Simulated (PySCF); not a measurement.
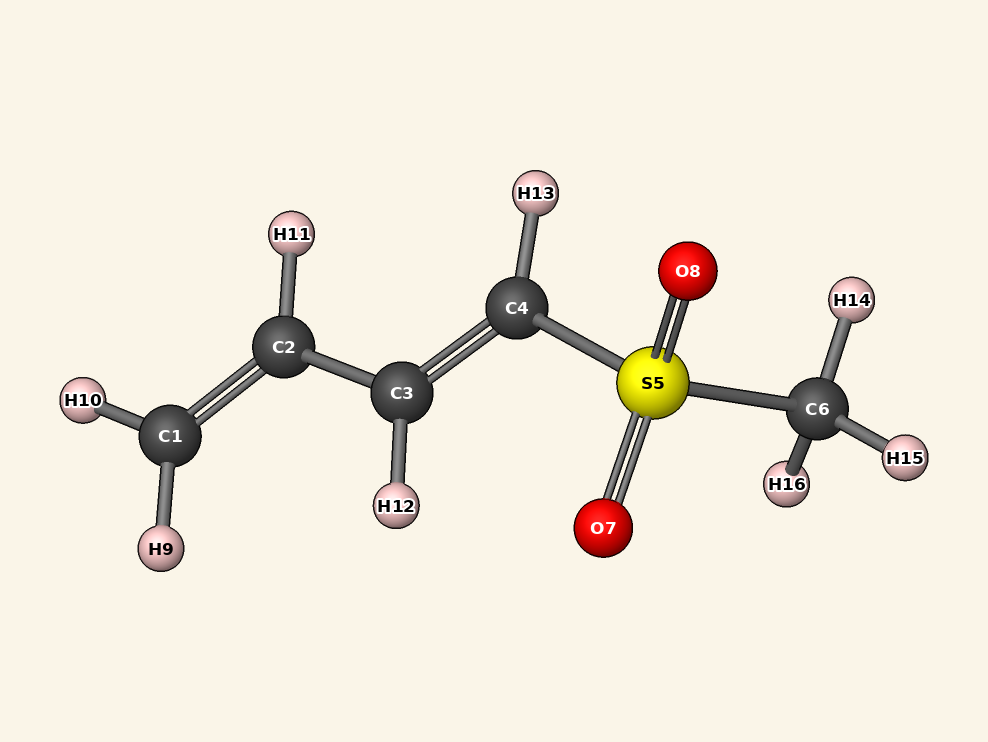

The questions are on isotropic NMR shieldings of the C atoms. Computed geometry: GFN2-xTB optimisation. No frequency run is at hand to confirm it as a minimum. Method: GIAO PBE0/pcSseg-1 NMR shielding, non-relativistic, gas phase (PySCF 2.14.0).

List the isotropic NMR shieldings of the C atoms.

```
atom  σ (ppm)
  C1     49.9
  C2     46.2
  C3     36.7
  C4     45.9
  C6    137.1
```

Timing: the PBE0/pcSseg-1 NMR shielding run behind this (16 atoms in its input) took 27 s of wall time on one thread (processor not recorded).
